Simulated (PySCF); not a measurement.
**C₅H₁₃FSi: density, localisation and related maps**

| atom | x (Å) | y (Å) | z (Å) |
| --- | --- | --- | --- |
| C | -1.8124 | -1.0719 | 0.0364 |
| C | -1.3208 | 0.3707 | -0.0860 |
| C | -2.2549 | 1.1614 | -0.9982 |
| Si | 0.4772 | 0.4624 | -0.7165 |
| C | 1.6551 | -0.3592 | 0.5638 |
| C | 3.1004 | -0.4315 | 0.1072 |
| F | 1.5974 | 0.4006 | 1.7337 |
| H | -1.7889 | -1.5698 | -0.9312 |
| H | -2.8387 | -1.0931 | 0.4010 |
| H | -1.1966 | -1.6394 | 0.7304 |
| H | -1.3665 | 0.8239 | 0.9107 |
| H | -2.2536 | 0.7415 | -2.0018 |
| H | -1.9451 | 2.2012 | -1.0656 |
| H | -3.2757 | 1.1325 | -0.6196 |
| H | 0.9050 | 1.8559 | -0.8688 |
| H | 0.6305 | -0.2679 | -1.9818 |
| H | 1.3168 | -1.3576 | 0.8652 |
| H | 3.4625 | 0.5585 | -0.1576 |
| H | 3.1703 | -1.0761 | -0.7639 |
| H | 3.7328 | -0.8316 | 0.8978 |

Geometry: GFN2-xTB.

All numbers below come from PBE0/pcSseg-1, SCF density, gas phase, non-relativistic in PySCF.

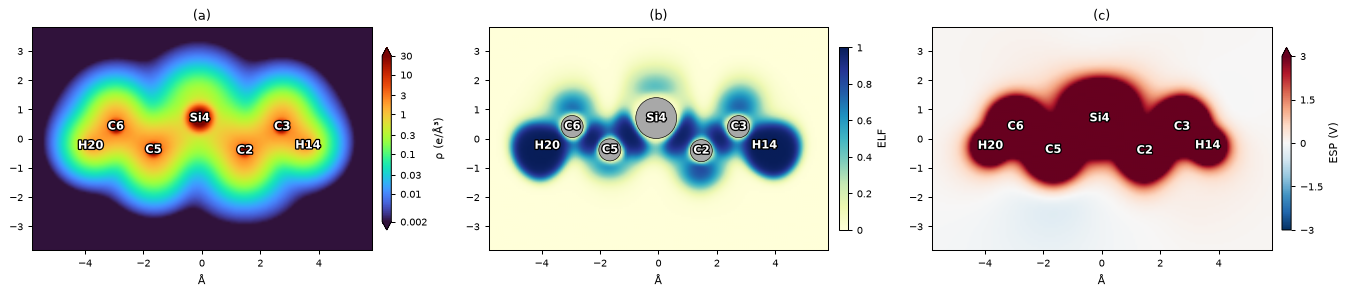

Figure 1. (a) total electron density; (b) ELF; (c) molecular electrostatic potential on the plane of atoms Si4, C5 and C6. Grey discs cover the atomic cores in the ELF map.

Question: Interpret the plot.

Answer: Atoms in the plane: C, Si and H.
C–C (1.52 Å): ρ at the midpoint is about 1.7 e/Å³; the ELF peaks at about 0.95 between the atoms: localised, covalent bonding.
C–Si (1.91 Å): ρ is about 0.93 e/Å³ halfway; the ELF peaks at about 0.95 between the atoms: a shared electron pair.
C–H (1.09 Å): ρ is about 2 e/Å³ halfway; the ELF climbs to about 1 towards the hydrogen, as it does in any bond to H; an ordinary covalent bond to hydrogen.
In this plane, outside the dense part of the molecule, the potential is most negative (−0.4 V) near F7, which lies off the plane.

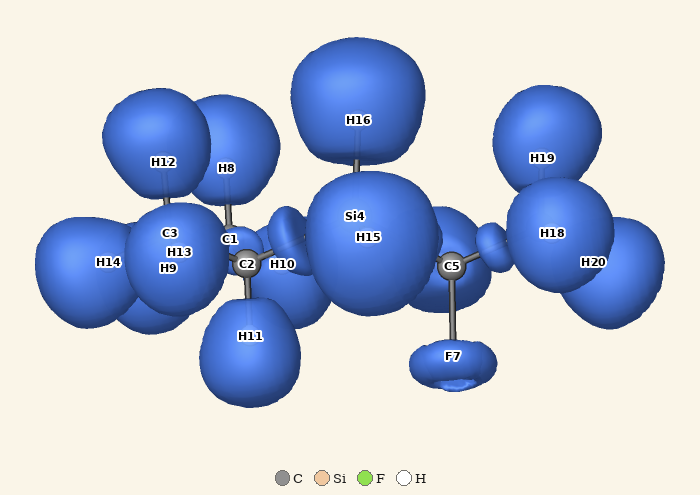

Figure 2. Isosurface of the ELF at 0.85 (blue), seen from one side. Only the valence region is drawn (cores and ρ < 0.01 e/Å³ removed).

Question: Where are the electrons localised?

Answer: At this value the surface marks out three regions between bonded C–C atoms (shared pairs), two regions between bonded C–Si atoms (shared pairs), 13 regions around hydrogen nuclei and one region wrapped around F (its lone pairs, merged into a ring or cap). Along the contacts the grid gives the following. C–F (1.40 Å): the ELF peaks at about 0.80 between the atoms: a shared but strongly polarised pair.

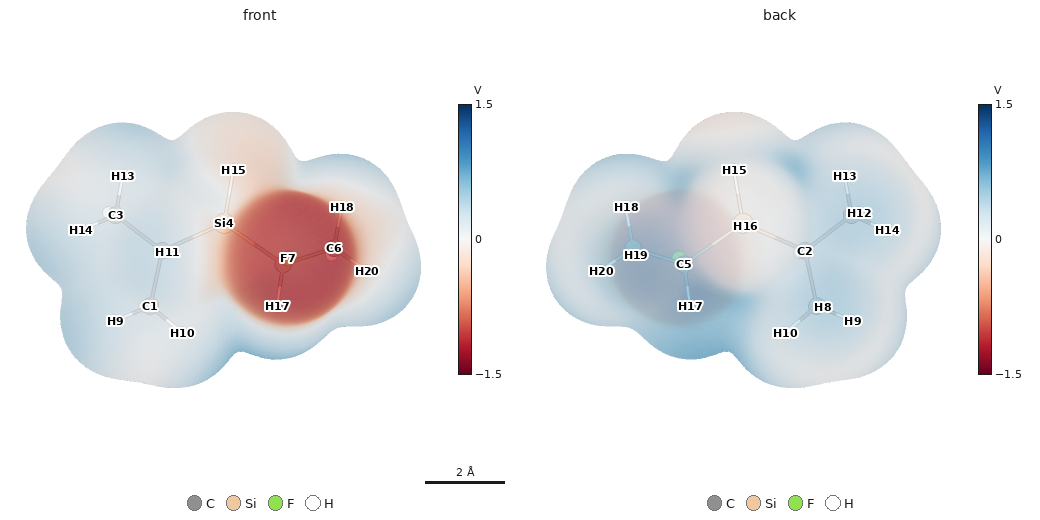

Figure 3. The electrostatic potential painted on the density surface at 0.001 e/bohr³, seen from the front and from behind; the colour scale runs from red (negative) to blue (positive).

Question: Which sites attract a positive test charge, and which a negative one?

Answer: A positive charge is drawn to the negative regions and a negative charge to the positive ones. The most negative region (about −1.1 V, or −25 kcal/mol for a unit charge) lies over F7, the most positive (about +0.7 V, or +16 kcal/mol for a unit charge) over Si4, C5 and H17.

Question: What dipole moment does the calculation give?

Answer: Its dipole moment is 1.53 D.

Run time: the PBE0/pcSseg-1 NMR shielding run behind this (20 atoms in its input) needed 70 s (wall time) on one thread of Arm Neoverse N1, with a peak memory of 0.85 GiB. The host was shared with other jobs.
